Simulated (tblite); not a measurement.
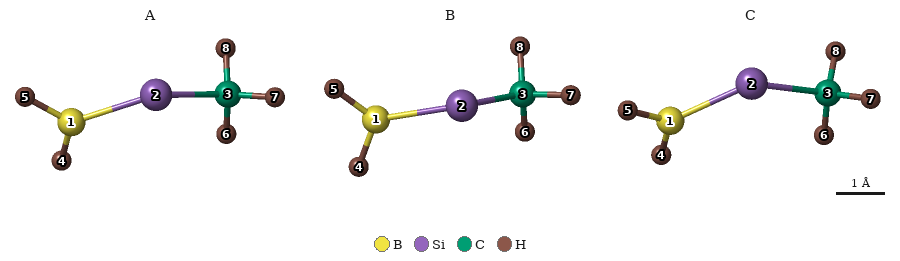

3 geometries from one relaxation of CH5BSi (multiplicity 3), in shuffled order. A ball-and-stick model, seen from a free direction.

These are results of GFN2-xTB geometry optimisation, gas phase in tblite, not measurements. 

Question: Order the frames from highest to lowest energy.

Answer: B, A, C. They are steps 0, 11, 44, at +55.5 kJ/mol, +11.7 kJ/mol relative to the last. The energy falls by 55.5 kJ/mol in 44 geometry steps. The atom that moves furthest after the best rigid fit is H5 (0.61 Å). By element the largest moves are H 0.61 Å, Si 0.58 Å, B 0.18 Å, C 0.12 Å. Some distances before and after: Si2–C3 1.833 → 1.920 Å, B1–Si2 1.933 → 1.886 Å, C3–H7 1.122 → 1.088 Å, C3–H8 1.114 → 1.089 Å. Bond angles that change, for instance: B1–Si2–C3 114.5° → 128.6°, Si2–C3–H6 115.7° → 110.3°, Si2–C3–H7 107.3° → 112.5°. Among other motions, groups turn about B1–Si2 by about 60°, Si2–C3 by about 30°.

Cost: the GFN2-xTB geometry optimisation behind this (8 atoms in its input) took 0.13 s on one thread of Arm Neoverse V1, with a peak memory of 0.18 GiB. The host was shared with other jobs.
